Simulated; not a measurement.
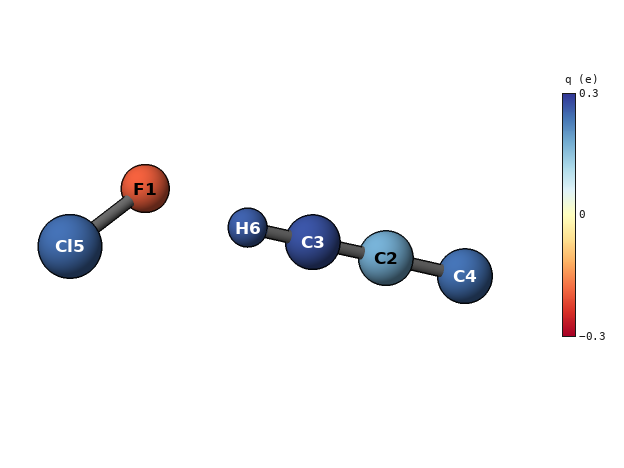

Atoms are coloured by their Mulliken charges. State: charge +1, singlet. Computed geometry: PBE0-D4/def2-TZVP optimisation. No frequency run is at hand to confirm it as a minimum. Level of theory: RKS PBE0-D4/def2-TZVP.

List the Mulliken charges.

| atom | value (e) |
| --- | --- |
| F1 | −0.19 |
| C2 | 0.18 |
| C3 | 0.27 |
| C4 | 0.24 |
| Cl5 | 0.24 |
| H6 | 0.26 |

Mulliken values depend strongly on the basis set and can even reverse the polarity of a bond.

Cost: a run of the PBE0-D4/def2-TZVP calculation behind this (6 atoms in its input) took 26 s (wall time) on 2 threads of Intel Xeon 6975P-C. The host was shared, so the time is rough. The program was a development build.
